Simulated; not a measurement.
**C2H6BN: molecular dynamics**

Purpose: to follow the molecule's vibrations and see whether its bonds hold. The start is relaxed first. Runs: 150 steps of 0.5 fs at constant energy, with velocities drawn for 300 K; 150 steps of 0.5 fs at constant energy, with velocities drawn for 300 K. SMILES of the start: B=C(C)N.

Program: an electronic-structure code. Level of theory: RKS B3LYP-D4/6-31G*. These are calculated values, not measurements.

### 1 Starting point

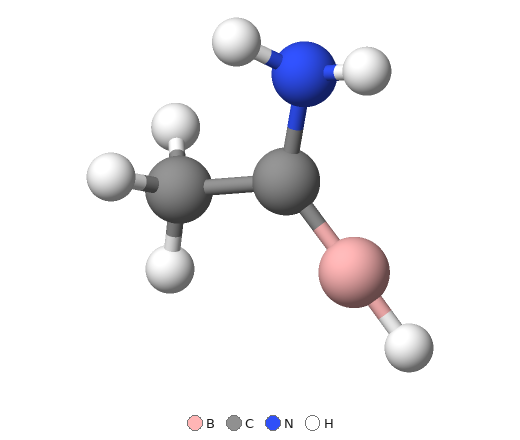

Start, viewed from a chosen angle; boron pink, carbon grey, nitrogen blue, hydrogen white.

Coordinates:

```xyz
10

B    -0.8628    0.4415   -1.3677
C    -0.1684    0.2564   -0.1693
C     0.1345   -1.1527    0.3015
N     0.2776    1.2326    0.7683
H    -1.4835    0.5387   -2.3268
H    -0.2717   -1.2980    1.3026
H     1.2136   -1.3164    0.3415
H    -0.3012   -1.8899   -0.3673
H     1.2005    1.0185    1.1299
H     0.2613    2.1694    0.3872
```

### 2 Relaxing the start

Contents of input.yaml:

```yaml
crystal:
  periodic: [false, false, false]
  atoms:
    - { symbol: B, position_ang: [-0.86277, 0.44145, -1.36769] }
    - { symbol: C, position_ang: [-0.16837, 0.25641, -0.16926] }
    - { symbol: C, position_ang: [0.13447, -1.15273, 0.30155] }
    - { symbol: "N", position_ang: [0.27759, 1.23263, 0.76834] }
    - { symbol: H, position_ang: [-1.48346, 0.53867, -2.32682] }
    - { symbol: H, position_ang: [-0.27169, -1.29803, 1.30257] }
    - { symbol: H, position_ang: [1.21356, -1.31638, 0.34151] }
    - { symbol: H, position_ang: [-0.30122, -1.88993, -0.3673] }
    - { symbol: H, position_ang: [1.20054, 1.0185, 1.12985] }
    - { symbol: H, position_ang: [0.26134, 2.16943, 0.38724] }
basis:
  gaussian: { orbitals: "6-31G*" }
hamiltonian:
  xc: b3lyp
  dispersion: d4
relax:
  f_tol: 0.02
  max_steps: 40
scf:
  lower_state_search: "off"
```

On the command line:

```bash
dft run input.yaml --threads 1 --pin off --max-ram 2048MiB --backend cpu --events-out ev --progress --plain --runs-dir out
```

Standard output, cut to the lines that bear on the results:

```text
Warning: RAYON_NUM_THREADS=1 ignored (pool sized by the plan → 1); use --threads N
[...]
Functional definition: B3LYP
[...]
856 factors; integrals over basis functions are off by at most 4.0e-4 eV
[...]
mean field -4335.79671211 eV, -159.3375902615 hartree, gradient 3.2e-6 eV, S^2 0.000000; 0 other end points of the search recorded, 0 dependent functions left out
[...]
reference -4335.79690545 eV, -159.3375973664 hartree; 15, 15 occupied and 57, 57 virtual orbitals, 856 factors
relax step   1: F+E_penalty+E_count = -4336.06052674 eV  Δ(F+E_penalty+E_count) = +0.000e0 eV  max|allowed force component| = 6.728e-1 eV/Å  Δτ_max = 0.0000 Å  (15 SCF iters, accepted)
[...]
relax step   6: F+E_penalty+E_count = -4336.09751286 eV  Δ(F+E_penalty+E_count) = -2.872e-4 eV  max|allowed force component| = 7.676e-2 eV/Å  Δτ_max = 0.0296 Å  (20 SCF iters, accepted)
[...]
relax step   7: F+E_penalty+E_count = -4336.09776992 eV  Δ(F+E_penalty+E_count) = -2.571e-4 eV  max|allowed force component| = 1.766e-2 eV/Å  Δτ_max = 0.0081 Å  (13 SCF iters, accepted)
Total energy: -4336.09796505 eV, -159.3486611030 hartree
Atom 0 at    -0.831077     0.428738    -1.354417 Å, force     0.005570    -0.006025     0.000845 eV/Å
Atom 1 at    -0.141340     0.280113    -0.148518 Å, force     0.008744     0.016624     0.017658 eV/Å
Atom 2 at     0.110791    -1.150547     0.288883 Å, force     0.000978     0.007742    -0.008400 eV/Å
Atom 3 at     0.305445     1.246020     0.798886 Å, force    -0.003142    -0.003777    -0.012486 eV/Å
Atom 4 at    -1.499074     0.470058    -2.319428 Å, force    -0.005600    -0.000447    -0.006094 eV/Å
Atom 5 at    -0.347370    -1.332109     1.270063 Å, force    -0.000550    -0.003452     0.004839 eV/Å
Atom 6 at     1.190434    -1.348202     0.379193 Å, force    -0.000880    -0.002548    -0.002645 eV/Å
Atom 7 at    -0.290775    -1.885554    -0.418268 Å, force    -0.002292    -0.001907     0.001685 eV/Å
Atom 8 at     1.283064     1.092786     1.047177 Å, force    -0.001448    -0.001501     0.002648 eV/Å
Atom 9 at     0.219893     2.198717     0.456420 Å, force    -0.001379    -0.004709     0.001950 eV/Å
Dipole moment:     0.210108     0.079081    -0.089829 e Å
Checks for a lower state left out: stability, starts, cluster_reference, orbital_swaps, neighbouring_geometries, increment
```

It took 25 s on 1 thread of Arm Neoverse N1, shared host; peak memory 0.13 GiB.

The steps of the relaxation:

| step | energy from step 1 (eV) | largest force component (eV/Å) |
| --- | --- | --- |
| 1 | 0.0000 | 0.6728 |
| 2 | -0.0288 | 0.1944 |
| 3 | -0.0343 | 0.0934 |
| 4 | -0.0360 | 0.1189 |
| 5 | -0.0367 | 0.0567 |
| 6 | -0.0370 | 0.0768 |
| 7 | -0.0372 | 0.0177 |

Step 1 is the start.

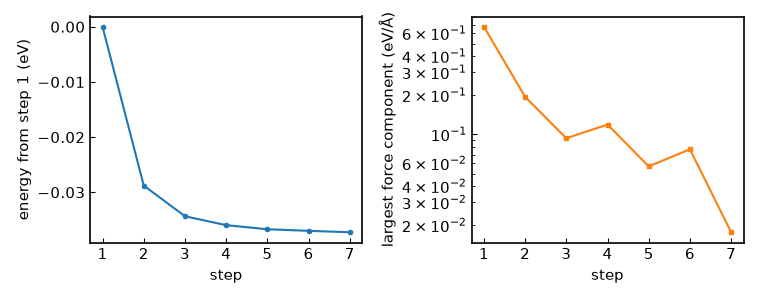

How energy and force went from step to step.

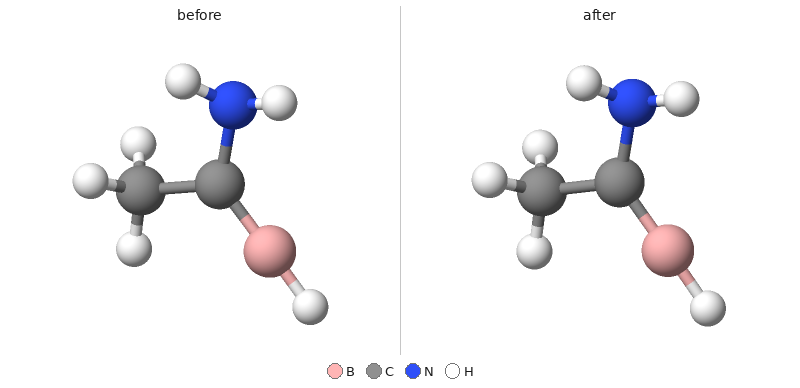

The structure before (left) and after (right), drawn at the same scale.

After: Bond lengths: B1–C2 1.397 Å, C2–C3 1.517 Å, C2–N4 1.425 Å, B1–H5 1.174 Å, C3–H6 1.098 Å, C3–H7 1.101 Å, C3–H8 1.096 Å, N4–H9 1.020 Å, N4–H10 1.016 Å. Angles: B1–C2–C3 115.5°, B1–C2–N4 131.0°, C3–C2–N4 113.3°, C2–B1–H5 173.6°, C2–C3–H6 110.1°, C2–C3–H7 110.8°, C2–C3–H8 112.7°, H6–C3–H7 107.8°, H6–C3–H8 108.2°, H7–C3–H8 107.0°, C2–N4–H9 111.1°, C2–N4–H10 112.7°, H9–N4–H10 107.7°.

### 3 Run 1

150 steps of 0.5 fs at constant energy, with velocities drawn for 300 K, from the relaxed start.

Contents of input.yaml:

```yaml
crystal:
  periodic: [false, false, false]
  atoms:
    - { symbol: B, position_ang: [-0.831077, 0.428738, -1.354417] }
    - { symbol: C, position_ang: [-0.14134, 0.280113, -0.148518] }
    - { symbol: C, position_ang: [0.110791, -1.150547, 0.288883] }
    - { symbol: "N", position_ang: [0.305445, 1.24602, 0.798886] }
    - { symbol: H, position_ang: [-1.499074, 0.470058, -2.319428] }
    - { symbol: H, position_ang: [-0.34737, -1.332109, 1.270063] }
    - { symbol: H, position_ang: [1.190434, -1.348202, 0.379193] }
    - { symbol: H, position_ang: [-0.290775, -1.885554, -0.418268] }
    - { symbol: H, position_ang: [1.283064, 1.092786, 1.047177] }
    - { symbol: H, position_ang: [0.219893, 2.198717, 0.45642] }
basis:
  gaussian: { orbitals: "6-31G*" }
hamiltonian:
  xc: b3lyp
  dispersion: d4
md:
  timestep: 0.5
  n_steps: 150
  ensemble: nve
  temperature: 300.0
  initial_velocities: maxwell_boltzmann
  seed: 642120
scf:
  lower_state_search: "off"
```

On the command line:

```bash
dft run input.yaml --threads 1 --pin off --max-ram 2048MiB --backend cpu --events-out ev --progress --plain --runs-dir out
```

Standard output, cut to the lines that bear on the results:

```text
Warning: RAYON_NUM_THREADS=1 ignored (pool sized by the plan → 1); use --threads N
[...]
[... 1 set-up line as earlier in the session ...]
[...]
856 factors; integrals over basis functions are off by at most 4.2e-4 eV
[...]
mean field -4335.83447924 eV, -159.3389781778 hartree, gradient 3.4e-6 eV, S^2 0.000000; 0 other end points of the search recorded, 0 dependent functions left out
[...]
reference -4335.83467519 eV, -159.3389853789 hartree; 15, 15 occupied and 57, 57 virtual orbitals, 856 factors
md step     0: t =     0.00 fs  T =   300.0 K  F+E_penalty+E_count = -4336.09776415 eV  E_kin = 0.310224 eV  conserved = -4335.78754015 eV  (15 SCF iters)
[...]
md step    18: t =     9.00 fs  T =   129.9 K  F+E_penalty+E_count = -4335.91986004 eV  E_kin = 0.134313 eV  conserved = -4335.78554749 eV  (21 SCF iters, 3 dispersion substeps)
[...]
md step    36: t =    18.00 fs  T =   143.9 K  F+E_penalty+E_count = -4335.93537668 eV  E_kin = 0.148815 eV  conserved = -4335.78656168 eV  (21 SCF iters, 3 dispersion substeps)
[...]
md step    54: t =    27.00 fs  T =   112.5 K  F+E_penalty+E_count = -4335.90225147 eV  E_kin = 0.116315 eV  conserved = -4335.78593627 eV  (21 SCF iters, 3 dispersion substeps)
[...]
md step    72: t =    36.00 fs  T =   113.2 K  F+E_penalty+E_count = -4335.90206708 eV  E_kin = 0.117042 eV  conserved = -4335.78502555 eV  (21 SCF iters, 3 dispersion substeps)
md step    73: t =    36.50 fs  T =   120.9 K  F+E_penalty+E_count = -4335.91021941 eV  E_kin = 0.125051 eV  conserved = -4335.78516825 eV  (21 SCF iters, 3 dispersion substeps)
md step    74: t =    37.00 fs  T =   140.1 K  F+E_penalty+E_count = -4335.93040521 eV  E_kin = 0.144872 eV  conserved = -4335.78553361 eV  (21 SCF iters, 3 dispersion substeps)
```

### 4 The output, continued: dynamics from the start

The log, continued, cut to the lines that bear on the results:

```text
md step    75: t =    37.50 fs  T =   165.3 K  F+E_penalty+E_count = -4335.95695328 eV  E_kin = 0.170926 eV  conserved = -4335.78602713 eV  (21 SCF iters, 3 dispersion substeps)
[...]
md step    94: t =    47.00 fs  T =   145.9 K  F+E_penalty+E_count = -4335.93651646 eV  E_kin = 0.150851 eV  conserved = -4335.78566547 eV  (21 SCF iters, 3 dispersion substeps)
[...]
md step   113: t =    56.50 fs  T =   158.9 K  F+E_penalty+E_count = -4335.95075480 eV  E_kin = 0.164336 eV  conserved = -4335.78641920 eV  (21 SCF iters, 3 dispersion substeps)
[...]
md step   132: t =    66.00 fs  T =   161.2 K  F+E_penalty+E_count = -4335.95342127 eV  E_kin = 0.166731 eV  conserved = -4335.78669047 eV  (20 SCF iters, 3 dispersion substeps)
[...]
Atom 1 at    -0.157072     0.283786    -0.180349 Å, force     0.720900     0.369274     1.280348 eV/Å
Atom 2 at     0.126388    -1.134184     0.317494 Å, force    -0.480741     1.680567    -0.545736 eV/Å
Atom 3 at     0.306186     1.218327     0.804060 Å, force     0.605444    -0.056315     0.018236 eV/Å
Atom 4 at    -1.496970     0.344416    -2.355272 Å, force     0.102640     0.277810     0.148389 eV/Å
Atom 5 at    -0.342291    -1.270385     1.272702 Å, force    -0.522799    -0.340790     0.598811 eV/Å
Atom 6 at     1.174792    -1.258905     0.441639 Å, force     1.339447    -0.147071     0.154234 eV/Å
Atom 7 at    -0.182918    -1.819910    -0.415729 Å, force    -0.643370    -1.469874    -0.762406 eV/Å
Atom 8 at     1.248222     0.941114     1.166219 Å, force    -0.924347     0.411443    -0.485844 eV/Å
Atom 9 at     0.352071     2.175847     0.455258 Å, force     0.091037    -0.161372     0.122245 eV/Å
Dipole moment:     0.246030     0.064396    -0.063081 e Å
Checks for a lower state left out: stability, starts, cluster_reference, orbital_swaps, neighbouring_geometries, increment
```

Wall time 8.1 min (1 thread of Arm Neoverse N1, shared host); peak memory 0.12 GiB.

### 5 Frames and traces

One step in 11; energies are changes from step 0:

| time (fs) | T (K) | potential energy change (meV/atom) | total energy change (meV/atom) |
| --- | --- | --- | --- |
| 0.0 | 300 | 0.0 | 0.00 |
| 5.5 | 194 | 11.0 | 0.09 |
| 11.0 | 187 | 11.8 | 0.09 |
| 16.5 | 134 | 17.3 | 0.14 |
| 22.0 | 157 | 14.8 | 0.08 |
| 27.5 | 142 | 16.4 | 0.09 |
| 33.0 | 198 | 10.5 | 0.03 |
| 38.5 | 205 | 9.8 | 0.07 |
| 44.0 | 206 | 9.8 | 0.10 |
| 49.5 | 167 | 13.9 | 0.14 |
| 55.0 | 151 | 15.5 | 0.11 |
| 60.5 | 191 | 11.3 | 0.08 |
| 66.0 | 161 | 14.4 | 0.09 |
| 71.5 | 181 | 12.5 | 0.12 |
| 75.0 | 131 | 17.7 | 0.21 |

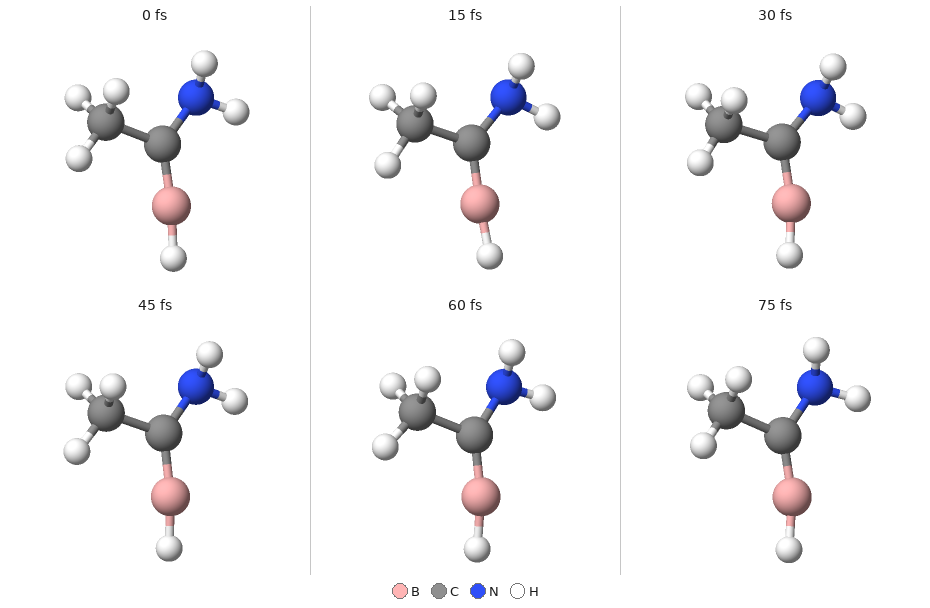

Six frames of the run, seen from a chosen angle. Sticks join atoms within a bonding distance in each frame.

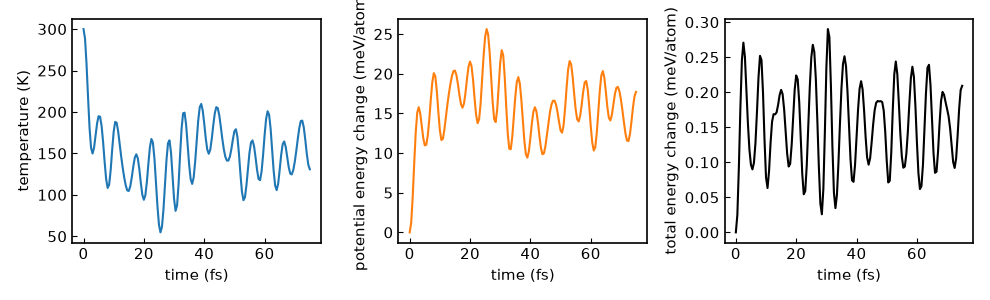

Time series of the run, each on its own scale.

### 6 Snapshots as a file

Extended XYZ, with forces in eV/Å:

```xyz
10
time_fs=9.5 T=154 dE=0.1519
B    -0.825    0.393   -1.338    0.550    0.608    0.813
C    -0.141    0.288   -0.118   -0.367   -0.598   -0.386
C     0.098   -1.183    0.275   -0.138    1.828    0.146
N     0.305    1.286    0.801    0.364   -0.238   -0.096
H    -1.344    0.557   -2.359   -0.362   -0.216   -0.446
H    -0.312   -1.432    1.246   -0.184   -0.070    0.388
H     1.143   -1.408    0.242    1.107   -0.209    0.235
H    -0.338   -1.787   -0.474   -0.748   -1.157   -0.852
H     1.313    1.165    0.941   -0.136    0.063    0.183
H     0.189    2.221    0.415   -0.085   -0.010    0.015
10
time_fs=19.0 T=114 dE=0.1939
B    -0.807    0.402   -1.314    0.046    0.188   -0.033
C    -0.152    0.265   -0.097    0.452    0.694   -0.039
C     0.089   -1.184    0.237   -0.091    0.908    1.496
N     0.313    1.311    0.796   -0.076   -0.806   -0.062
H    -1.280    0.450   -2.374   -0.302   -0.024   -0.275
H    -0.285   -1.475    1.214   -0.245    0.236    0.645
H     1.121   -1.457    0.244    1.224   -0.140   -0.188
H    -0.413   -1.841   -0.409   -0.741   -0.998   -1.450
H     1.327    1.262    0.958   -0.321   -0.099   -0.120
H     0.112    2.223    0.397    0.053    0.041    0.027
10
time_fs=28.0 T=162 dE=0.1427
B    -0.794    0.422   -1.313   -0.217   -0.528   -0.424
C    -0.139    0.277   -0.087   -0.142    0.174   -1.315
C     0.082   -1.200    0.241    0.371    0.876    0.325
N     0.305    1.299    0.788    0.487    0.172    0.545
H    -1.345    0.315   -2.364    0.074    0.251    0.405
H    -0.290   -1.352    1.265    0.087   -0.463   -0.124
H     1.158   -1.443    0.174   -0.174   -0.048    0.263
H    -0.423   -1.854   -0.481   -0.130    0.005    0.214
H     1.326    1.277    0.946   -0.509   -0.066   -0.084
H     0.071    2.225    0.416    0.153   -0.374    0.195
10
time_fs=37.5 T=165 dE=0.1408
B    -0.792    0.410   -1.333   -0.895   -0.249   -1.278
C    -0.126    0.300   -0.136    0.323   -0.606    1.121
C     0.087   -1.170    0.266    0.191   -0.931   -0.504
N     0.298    1.273    0.806    0.743    0.314    0.108
H    -1.493    0.334   -2.294    0.282    0.166    0.326
H    -0.277   -1.447    1.288    0.081    0.597   -0.542
H     1.183   -1.468    0.227   -1.008    0.294   -0.057
H    -0.478   -1.855   -0.451    0.786    0.634    0.697
H     1.327    1.228    0.942   -0.657    0.069   -0.003
H     0.074    2.220    0.486    0.154   -0.286    0.133
10
time_fs=47.0 T=146 dE=0.1612
B    -0.818    0.385   -1.387    0.416    0.418    1.000
C    -0.111    0.293   -0.152   -0.697    0.350   -0.762
C     0.096   -1.131    0.277    0.157   -1.743   -0.321
N     0.304    1.249    0.831    0.710   -0.035   -0.284
H    -1.628    0.451   -2.250    0.227   -0.162    0.118
H    -0.327   -1.267    1.307    0.374   -0.042   -0.660
H     1.192   -1.450    0.271   -1.078    0.404    0.163
H    -0.426   -1.888   -0.425    0.659    1.060    0.959
H     1.325    1.179    1.025   -0.803    0.014   -0.141
H     0.110    2.217    0.570    0.033   -0.264   -0.072
10
time_fs=56.0 T=166 dE=0.1398
B    -0.822    0.390   -1.384    0.058    0.528    0.115
C    -0.127    0.301   -0.190    0.755    0.093    1.228
C     0.107   -1.119    0.286   -0.262   -0.349   -0.434
N     0.308    1.217    0.832    0.146    0.386   -0.559
H    -1.641    0.453   -2.196   -0.309   -0.138   -0.528
H    -0.321   -1.138    1.292   -0.138   -0.455    0.092
H     1.185   -1.340    0.385   -0.152   -0.094   -0.199
H    -0.378   -1.885   -0.375    0.457    0.410    0.602
H     1.304    1.096    1.114   -0.843    0.086   -0.465
H     0.140    2.198    0.575    0.287   -0.468    0.147
10
time_fs=65.5 T=148 dE=0.1580
B    -0.837    0.431   -1.383    0.382   -0.322    0.595
C    -0.119    0.310   -0.176   -1.158   -0.731   -0.993
C     0.115   -1.107    0.306   -0.391   -0.215   -0.475
N     0.293    1.193    0.803    1.620    1.151    1.063
H    -1.607    0.345   -2.256   -0.071    0.125   -0.222
H    -0.338   -1.264    1.269   -0.299    0.200    0.800
H     1.165   -1.290    0.408    1.085   -0.155    0.136
H    -0.264   -1.922   -0.297   -0.232   -0.073   -0.713
H     1.272    0.970    1.095   -0.892    0.365   -0.110
H     0.261    2.187    0.561   -0.043   -0.345   -0.080
10
time_fs=75.0 T=131 dE=0.1771
B    -0.850    0.450   -1.371   -0.288   -0.564   -0.528
C    -0.157    0.284   -0.180    0.721    0.369    1.280
C     0.126   -1.134    0.318   -0.481    1.681   -0.546
N     0.306    1.218    0.804    0.605   -0.056    0.018
H    -1.497    0.344   -2.355    0.103    0.278    0.148
H    -0.342   -1.270    1.273   -0.523   -0.341    0.599
H     1.175   -1.259    0.442    1.339   -0.147    0.154
H    -0.183   -1.820   -0.416   -0.643   -1.470   -0.762
H     1.248    0.941    1.166   -0.924    0.411   -0.486
H     0.352    2.176    0.455    0.091   -0.161    0.122
```

Reading of run 1. The temperature starts at 300 K and averages 156 K in the second half, where it ranges from 93 to 210 K; a mean near half the start is what vibrations about a minimum give, since they share energy equally between motion and strain. The total energy strays from its start by at most 0.29 meV/atom, 1.9 % of the mean kinetic energy, so a step of 0.5 fs is short enough over this time. The bonds all hold.

### 7 Run 2

150 steps of 0.5 fs at constant energy, with velocities drawn for 300 K, from the relaxed start. H is given a mass of 2.014 u.

Changes to input.yaml since step 3:

```diff
@@ -24,3 +24,4 @@
   initial_velocities: maxwell_boltzmann
-  seed: 642120
+  seed: 296231
+  masses: [{ species: H, mass: 2.014 }]
 scf:
```

On the command line:

```bash
dft run input.yaml --threads 1 --pin off --max-ram 2048MiB --backend cpu --events-out ev --progress --plain --runs-dir out
```

Standard output, cut to the lines that bear on the results:

```text
Warning: RAYON_NUM_THREADS=1 ignored (pool sized by the plan → 1); use --threads N
[...]
[... 1 set-up line as earlier in the session ...]
[...]
856 factors; integrals over basis functions are off by at most 4.2e-4 eV
[...]
mean field -4335.83447924 eV, -159.3389781778 hartree, gradient 3.4e-6 eV, S^2 0.000000; 0 other end points of the search recorded, 0 dependent functions left out
[...]
reference -4335.83467519 eV, -159.3389853789 hartree; 15, 15 occupied and 57, 57 virtual orbitals, 856 factors
md step     0: t =     0.00 fs  T =   300.0 K  F+E_penalty+E_count = -4336.09776415 eV  E_kin = 0.310224 eV  conserved = -4335.78754015 eV  (15 SCF iters)
[...]
md step    18: t =     9.00 fs  T =   124.4 K  F+E_penalty+E_count = -4335.91572887 eV  E_kin = 0.128606 eV  conserved = -4335.78712310 eV  (16 SCF iters)
[...]
md step    36: t =    18.00 fs  T =   131.5 K  F+E_penalty+E_count = -4335.92319693 eV  E_kin = 0.135974 eV  conserved = -4335.78722317 eV  (16 SCF iters)
[...]
md step    54: t =    27.00 fs  T =   102.4 K  F+E_penalty+E_count = -4335.89305195 eV  E_kin = 0.105843 eV  conserved = -4335.78720896 eV  (16 SCF iters)
[...]
md step    72: t =    36.00 fs  T =   124.6 K  F+E_penalty+E_count = -4335.91604849 eV  E_kin = 0.128866 eV  conserved = -4335.78718206 eV  (15 SCF iters)
md step    73: t =    36.50 fs  T =   122.0 K  F+E_penalty+E_count = -4335.91331143 eV  E_kin = 0.126144 eV  conserved = -4335.78716719 eV  (14 SCF iters)
md step    74: t =    37.00 fs  T =   120.5 K  F+E_penalty+E_count = -4335.91172403 eV  E_kin = 0.124568 eV  conserved = -4335.78715582 eV  (16 SCF iters)
```

### 8 The output, continued: dynamics from the start

The log, continued, cut to the lines that bear on the results:

```text
md step    75: t =    37.50 fs  T =   120.2 K  F+E_penalty+E_count = -4335.91146868 eV  E_kin = 0.124321 eV  conserved = -4335.78714818 eV  (16 SCF iters)
[...]
md step    94: t =    47.00 fs  T =   197.2 K  F+E_penalty+E_count = -4335.99112763 eV  E_kin = 0.203891 eV  conserved = -4335.78723631 eV  (16 SCF iters)
[...]
md step   113: t =    56.50 fs  T =   155.3 K  F+E_penalty+E_count = -4335.94785672 eV  E_kin = 0.160616 eV  conserved = -4335.78724026 eV  (23 SCF iters)
[...]
md step   132: t =    66.00 fs  T =   113.6 K  F+E_penalty+E_count = -4335.90471031 eV  E_kin = 0.117452 eV  conserved = -4335.78725849 eV  (17 SCF iters)
[...]
md step   149: t =    74.50 fs  T =   168.5 K  F+E_penalty+E_count = -4335.96156565 eV  E_kin = 0.174232 eV  conserved = -4335.78733393 eV  (21 SCF iters)
[...]
Atom 1 at    -0.131592     0.291287    -0.098925 Å, force     0.035988    -0.799651     0.061028 eV/Å
Atom 2 at     0.083163    -1.210985     0.258169 Å, force     0.764438     1.134825     0.266800 eV/Å
Atom 3 at     0.289134     1.324141     0.788091 Å, force     0.604861     0.063708     0.065617 eV/Å
Atom 4 at    -1.404565     0.472781    -2.294108 Å, force    -0.175701    -0.103826    -0.226561 eV/Å
Atom 5 at    -0.397099    -1.486002     1.206118 Å, force    -0.066273    -0.013076    -0.089679 eV/Å
Atom 6 at     1.165413    -1.441971     0.336395 Å, force    -0.208695     0.176699     0.147983 eV/Å
Atom 7 at    -0.256985    -1.857661    -0.547770 Å, force    -0.402303    -0.152075    -0.112038 eV/Å
Atom 8 at     1.268487     1.168558     1.047078 Å, force    -0.115129    -0.024163     0.145767 eV/Å
Atom 9 at     0.292505     2.236038     0.307189 Å, force    -0.195019    -0.481180     0.266185 eV/Å
Dipole moment:     0.248819     0.022123    -0.137240 e Å
Checks for a lower state left out: stability, starts, cluster_reference, orbital_swaps, neighbouring_geometries, increment
```

Run time: 7.7 min. Hardware: 1 thread of Arm Neoverse N1, shared host; peak memory 0.12 GiB.

(Continued in part 2 of 2.)
